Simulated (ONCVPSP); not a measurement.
# Pseudopotential generation for Ga: ONCV, PBEsol

Do these settings give a usable potential? It is generated, then checked for transferability, scattering, ghosts and hardness.

Program: ONCVPSP 4.0.1.1 (patched build). Reference atom: PBEsol, scalar-relativistic, spherical and spin-unpolarised. All values are calculated.

## (1) Settings

The settings as typed:

```json
{
 "element": "gallium (Ga, Z = 31)",
 "type": "optimised norm-conserving Vanderbilt (ONCV)",
 "frozen core": "[Ar]",
 "valence charge": "13",
 "reference configuration": "3d10 4s2 (charge +1)",
 "partial waves": "4s: rc 1.90 bohr, ncon 4, nbas 7, qcut 4.1 1/bohr, 2 projectors, debl 0.6 Ha; p scattering state at 0.42 Ha: rc 1.90 bohr, ncon 5, nbas 9, qcut 3.9 1/bohr, 2 projectors, debl 1.3 Ha; 3d: rc 0.95 bohr, ncon 4, nbas 9, qcut 14.3 1/bohr, 2 projectors, debl 1.8 Ha",
 "local potential": "polynomial inside 0.65 bohr (lpopt 5, dvloc0 6 Ha)",
 "core correction": "not asked for"
}
```

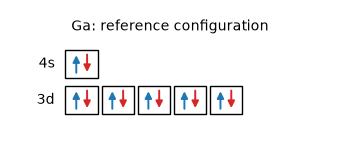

The outer shells as boxes. The arrows follow Hund's rule for the drawing; the calculation itself is spin-unpolarised.

An earlier all-electron run gives the scale for the radii.

All-electron outer shells of the reference configuration (PBEsol, scalar-relativistic, ld1.x):

```tsv
shell	level (eV)	outermost node (bohr)	outermost maximum (bohr)
3p	-107.00	0.24	0.56
3d	-27.46	–	0.53
4s	-16.36	0.81	1.85
4p	-9.05	0.87	2.32
```

## (2) Generation

The input, Ga.dat:

```
# ATOM AND REFERENCE CONFIGURATION
# atsym  z   nc   nv     iexc    psfile
  Ga 31.00    5    2  -116133      upf
#
#   n    l    f
    1    0    2.00
    2    0    2.00
    2    1    6.00
    3    0    2.00
    3    1    6.00
    3    2   10.00
    4    0    2.00
#
# PSEUDOPOTENTIAL AND OPTIMIZATION
# lmax
    2
#
#   l,   rc,      ep,       ncon, nbas, qcut
    0    1.90    0.00    4    7    4.10
    1    1.90    0.42    5    9    3.90
    2    0.95    0.00    4    9   14.30
#
# LOCAL POTENTIAL
# lloc, lpopt,  rc(5),   dvloc0
    4    5    0.65    6.00
#
# VANDERBILT-KLEINMAN-BYLANDER PROJECTORs
# l, nproj, debl
    0    2    0.60
    1    2    1.30
    2    2    1.80
#
# MODEL CORE CHARGE
# icmod, fcfact, rcfact
    0    0.00    0.00
#
# LOG DERIVATIVE ANALYSIS
# epsh1, epsh2, depsh
   -3.00    5.00    0.02
#
# OUTPUT GRID
# rlmax, drl
    6.00    0.01
#
# TEST CONFIGURATIONS
# ncnf
    4
# nvcnf
#   n    l    f
    3
    3    2   10.00
    4    0    2.00
    4    1    1.00
#
    2
    3    2   10.00
    4    0    1.00
#
    2
    3    2   10.00
    4    0    0.00
#
    2
    3    2    9.00
    4    0    0.00
#
```

Launch:

```sh
oncvpsp.x < Ga.dat > Ga.out
```

The output, Ga.out (without the consistency checks and plot data):

```text
ONCVPSP  (Optimized Norm-Conservinng Vanderbilt PSeudopotential)
scalar-relativistic version 4.0.1.1, modified

#   n    l    f        energy (Ha)
    1    0    2.00    -3.7592734E+02
    2    0    2.00    -4.6653559E+01
    2    1    6.00    -4.0664474E+01
    3    0    2.00    -5.7360818E+00
    3    1    6.00    -3.9319953E+00
    3    2   10.00    -1.0090708E+00
    4    0    2.00    -6.0131681E-01

Reference configufation results
  iterations    27
  all-electron total energy (Ha)   -1.94225032D+03

Begin loop to  construct optimized pseudo wave functions
and semi-local pseudopoentials for all angular momenta

WARNING wellstate: negative energy specified for n= 5 l=  0
WARNING scattering state with energy  0.25000000
WARNING will be used for the first projector

   Wellstate for l =  0  n =  5
     eigenvalue =   0.2500
     asymptotic potential =   0.7500
     half-point radius =  4.2064

Calculating optimized projector #   1

 for l=   0

    Fraction of norm inside rc  0.392444
    Optimizing pswf for qcut=   4.10 a_B^-1,  ecut=   8.40 Ha
    Residual kinetic energy error=  4.16D-04 Ha

    Energy error per electron        Cutoff
         Ha          eV             Ha
         0.01000     0.27211        5.08
         0.00100     0.02721        7.46
         0.00010     0.00272       16.69
         0.00001     0.00027       31.78

Calculating optimized projector #   2

 for l=   0

    Fraction of norm inside rc  0.161585
    Optimizing pswf for qcut=   4.10 a_B^-1,  ecut=   8.40 Ha
    Residual kinetic energy error=  4.46D-04 Ha

    Energy error per electron        Cutoff
         Ha          eV             Ha
         0.01000     0.27211        5.23
         0.00100     0.02721        7.58
         0.00010     0.00272       14.69
         0.00001     0.00027       42.84

WARNING wellstate: moderately localized bound state found for n= 4 l=  1
WARNING scattering state with energy  0.05000000
WARNING will be used for the first projector

   Wellstate for l =  1  n =  5
     eigenvalue =   0.0500
     asymptotic potential =   0.5500
     half-point radius =  8.1554

   Wellstate for l =  1  n =  5
     eigenvalue =   1.3500
     asymptotic potential =   1.8500
     half-point radius =  2.9660

Calculating optimized projector #   1

 for l=   1

    Fraction of norm inside rc  0.093738
    Optimizing pswf for qcut=   3.90 a_B^-1,  ecut=   7.61 Ha
    Residual kinetic energy error=  3.14D-04 Ha

    Energy error per electron        Cutoff
         Ha          eV             Ha
         0.01000     0.27211        1.71
         0.00100     0.02721        5.84
         0.00010     0.00272       10.03
         0.00001     0.00027       33.94

Calculating optimized projector #   2

 for l=   1

    Fraction of norm inside rc  0.229718
    Optimizing pswf for qcut=   3.90 a_B^-1,  ecut=   7.61 Ha
    Residual kinetic energy error=  8.39D-03 Ha

    Energy error per electron        Cutoff
         Ha          eV             Ha
         0.01000     0.27211        7.28
         0.00100     0.02721       54.76
         0.00010     0.00272       90.00
         0.00001     0.00027       99.63

   Wellstate for l =  2  n =  4
     eigenvalue =   0.7909
     asymptotic potential =   1.2909
     half-point radius =  2.4024

Calculating optimized projector #   1

 for l=   2

    Fraction of norm inside rc  0.712710
    Optimizing pswf for qcut=  14.30 a_B^-1,  ecut= 102.18 Ha
    Residual kinetic energy error=  1.79D-04 Ha

    Energy error per electron        Cutoff
         Ha          eV             Ha
         0.01000     0.27211       80.11
         0.00100     0.02721       92.60
         0.00010     0.00272      128.61
         0.00001     0.00027      339.98

Calculating optimized projector #   2

 for l=   2

    Fraction of norm inside rc  0.075326
    Optimizing pswf for qcut=  14.30 a_B^-1,  ecut= 102.18 Ha
    Residual kinetic energy error=  6.85D-05 Ha

    Energy error per electron        Cutoff
         Ha          eV             Ha
         0.01000     0.27211       72.13
         0.00100     0.02721       88.01
         0.00010     0.00272      100.68
         0.00001     0.00027      167.26

Construct Vanderbilt / Kleinmman-Bylander projectors

B matrix Hermiticity error, ll=   0
   1   2    4.2745E-05

  Orthonormal projector coefficients  1.0211E+01  7.6873E-01

B matrix Hermiticity error, ll=   1
   1   2   -4.9505E-05

  Orthonormal projector coefficients  9.9700E+00  2.1689E+00

B matrix Hermiticity error, ll=   2
   1   2    2.7988E-04

  Orthonormal projector coefficients -1.3709E+01 -4.5277E+00

Pseudoatom total energy  -75.449228

Diagnostic tests using Vanderbilt-Kleinman-Bylander pseudopotentials
  1 or more projectors used as specified by nproj input data

   l    rcore       rmatch      e in        delta e   norm test  slope test

   0   1.9004948   1.9581979  -0.6013168  -0.0000018   1.0000320   1.0000603
   0   1.9004948   1.9581979   0.2500000   0.0000015   1.0001194   1.0001194

   1   1.9004948   1.9581979   0.0500000   0.0000036   1.0000624   1.0000624
   1   1.9004948   1.9581979   1.3500000   0.0000260   0.9987069   0.9987069

   2   0.9552101   0.9842123  -1.0090708  -0.0000174   1.0001918   1.0002084
   2   0.9552101   0.9842123   0.7909292  -0.0000137   1.0004079   1.0004079

 Testing for bound ghosts
   n   l    E NL Schr. Eq   E Basis Diag.   E Cutoff

       0                       -8.852798     51.70  WARNING - GHOST(-)
   1   0       -0.601319       -0.598460     51.70

   2   1       -0.332781       -0.316458    109.05

   3   2       -1.009088       -1.000694    485.70

 Testing for highly-localized positive-energy ghosts
       l    <radius>/rc     E Basis Diag.   E Cutoff

       1        0.265440        1.316278    109.05  WARNING - GHOST(+)

Test configuration 0

   n   l     f        eae           eps        diff
   1   0  2.0000 -375.92733777
   2   0  2.0000  -46.65355864
   2   1  6.0000  -40.66447422
   3   0  2.0000   -5.73608184
   3   1  6.0000   -3.93199529
   3   2 10.0000   -1.00907077   -1.00908820   -1.74D-05
   4   0  2.0000   -0.60131681   -0.60131859   -1.79D-06

    Total energies and differences
      AE_ref= -1.94225032D+03  AE_tst= -1.94225032D+03  dif=  0.00D+00
      PS_ref= -7.54492276D+01  PS_tst= -7.54492276D+01  dif= -1.99D-13
      PSP excitation error=  1.99D-13

Test configuration 1

   n   l     f        eae           eps        diff
   1   0  2.0000 -375.61965393
   2   0  2.0000  -46.34864928
   2   1  6.0000  -40.35920948
   3   0  2.0000   -5.43072042
   3   1  6.0000   -3.62649692
   3   2 10.0000   -0.70419174   -0.70558502   -1.39D-03
   4   0  2.0000   -0.32937413   -0.32927561    9.85D-05
   4   1  1.0000   -0.09447944   -0.09455068   -7.12D-05

    Total energies and differences
      AE_ref= -1.94225032D+03  AE_tst= -1.94245904D+03  dif= -2.09D-01
      PS_ref= -7.54492276D+01  PS_tst= -7.56580817D+01  dif= -2.09D-01
      PSP excitation error=  1.27D-04

Test configuration 2

   n   l     f        eae           eps        diff
   1   0  2.0000 -376.37605627
   2   0  2.0000  -47.09223196
   2   1  6.0000  -41.10399110
   3   0  2.0000   -6.17882276
   3   1  6.0000   -4.37474556
   3   2 10.0000   -1.44746884   -1.44382005    3.65D-03
   4   0  1.0000   -0.95668758   -0.95660972    7.79D-05

    Total energies and differences
      AE_ref= -1.94225032D+03  AE_tst= -1.94147356D+03  dif=  7.77D-01
      PS_ref= -7.54492276D+01  PS_tst= -7.46723480D+01  dif=  7.77D-01
      PSP excitation error= -1.25D-04

Test configuration 3

   n   l     f        eae           eps        diff
   1   0  2.0000 -376.87265926
   2   0  2.0000  -47.57482234
   2   1  6.0000  -41.58775287
   3   0  2.0000   -6.66601193
   3   1  6.0000   -4.86164884
   3   2 10.0000   -1.92780147   -1.91764218    1.02D-02

    Total energies and differences
      AE_ref= -1.94225032D+03  AE_tst= -1.94032986D+03  dif=  1.92D+00
      PS_ref= -7.54492276D+01  PS_tst= -7.35296948D+01  dif=  1.92D+00
      PSP excitation error=  9.20D-04

Test configuration 4

   n   l     f        eae           eps        diff
   1   0  2.0000 -377.81022538
   2   0  2.0000  -48.53688934
   2   1  6.0000  -42.54774711
   3   0  2.0000   -7.55871505
   3   1  6.0000   -5.74507342
   3   2  9.0000   -2.78114935   -2.78214660   -9.97D-04

    Total energies and differences
      AE_ref= -1.94225032D+03  AE_tst= -1.93798358D+03  dif=  4.27D+00
      PS_ref= -7.54492276D+01  PS_tst= -7.11885819D+01  dif=  4.26D+00
      PSP excitation error=  6.09D-03
```

Run time: 5.5 s. Hardware: 1 thread of Neoverse-N1, shared host.

The projector energies used in the s channel were -0.601, 0.250 Ha; the program set a typed value aside. The projector energies used in the p channel were 0.050, 1.350 Ha; the program set a typed value aside.

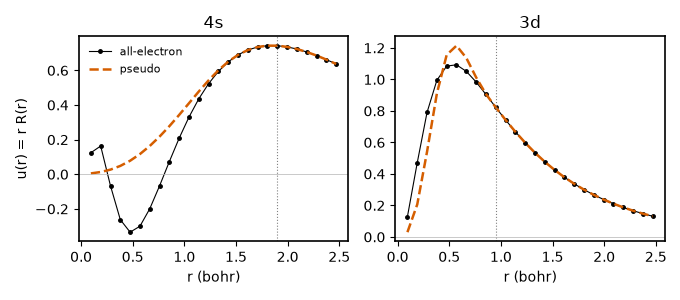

Bound waves of the atom and their pseudo partners (4s, 3d), with the matching radii dotted. The curves join 26 sampled radii, too few to resolve the innermost nodes.

## (3) Transferability, from the output's test configurations

The tests as a table, with energies relative to 3d10 4s2.

| valence configuration | charge | ΔE all-electron (eV) | error AE − PS (meV) |
| --- | --- | --- | --- |
| 3d10 4s2 4p1 | 0 | -5.680 | +3.5 |
| 3d10 4s1 | +2 | 21.137 | -3.4 |
| 3d10 4s0 | +3 | 52.258 | +25 |
| 3d9 4s0 | +4 | 116.104 | +166 |

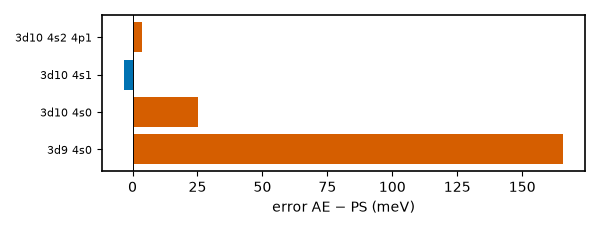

Error of the potential in each test configuration.

## (4) Logarithmic derivatives

Taken from the files of the generation run. The phase is arctan(r·R′/R) of the radial function R, unwrapped, with energies in Ha. A pole is an energy at which the radial function vanishes at the test radius. The pseudo phase is shifted by a multiple of π to meet the all-electron one at the reference energy. Levels narrower than the energy grid can be missing from the poles. The last column is the largest difference on the grid between −0.5 and +0.5 Ha.

| channel | radius (bohr) | reference (Ha) | poles AE | poles PS | window around the reference with phases within 0.05 rad (Ha) | largest difference near zero (rad) |
| --- | --- | --- | --- | --- | --- | --- |
| s | 1.92 | -0.60 | 1.31 | 1.31 | below 3.3 | 0.000 |
| p | 1.92 | 0.05 | 2.09 | 1.30, 2.10 | below 1.3 | 0.001 |
| d | 0.97 | -1.01 | 1.02 | 1.02 | the whole range | 0.000 |

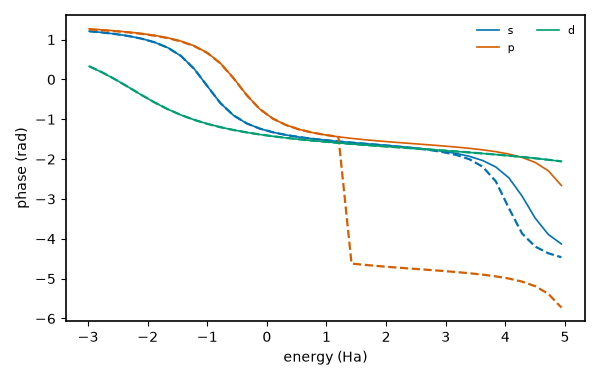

Phases by channel: all-electron solid, pseudo dashed.

## (5) Plane-wave cutoff and ghosts

Read off the output, the cutoffs (Ha) at which the residual kinetic energy of the hardest occupied pseudo-wave falls to 1 and 0.1 mHa per electron: 93 Ha and 129 Ha.

The program's own ghost test: GHOST(-) flagged for s at -240.9 eV; GHOST(+) flagged for p at 35.8 eV.

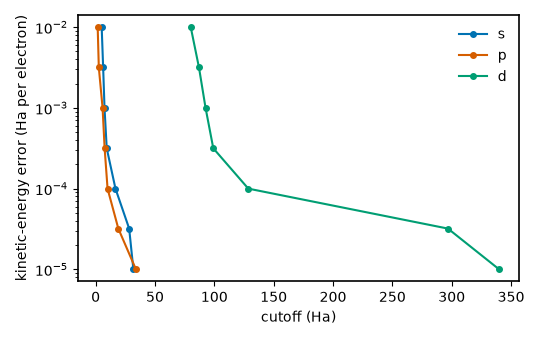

Convergence profile of the first projector's wave in each channel.

## (6) Outcome

```
                                                quantity                                    value
  cutoffs for 1 and 0.1 mHa per electron, occupied waves                         93 Ha and 129 Ha
                                            bound ghosts                          s at -240.90 eV
                                          GHOST(+) flags                               p at 36 eV
                            largest test error (AE − PS)                    +166 meV, for 3d9 4s0
largest phase difference near zero energy, channels read                                0.001 rad
                 projector energies reset by the program  s: -0.601, 0.250 Ha; p: 0.050, 1.350 Ha
```

In words: A bound ghost (s) makes it unfit for use: electrons can fall into a state that the atom doesn't have. By total energies transferability is fair for so large an energy: the largest error is 166 meV on 116.1 eV, for 3d9 4s0. That test lies far up in energy; among those under 40 eV, nearer to bonding, the largest error is 3.5 meV. By its cutoff, 93 Ha for the looser tolerance, it is very hard. At the looser tolerance the 3d wave is the slowest; 4s needs 7 Ha. Near zero energy the phases of the channels with partial waves agree within 0.001 rad. The program also flags highly localised states, GHOST(+) (p).
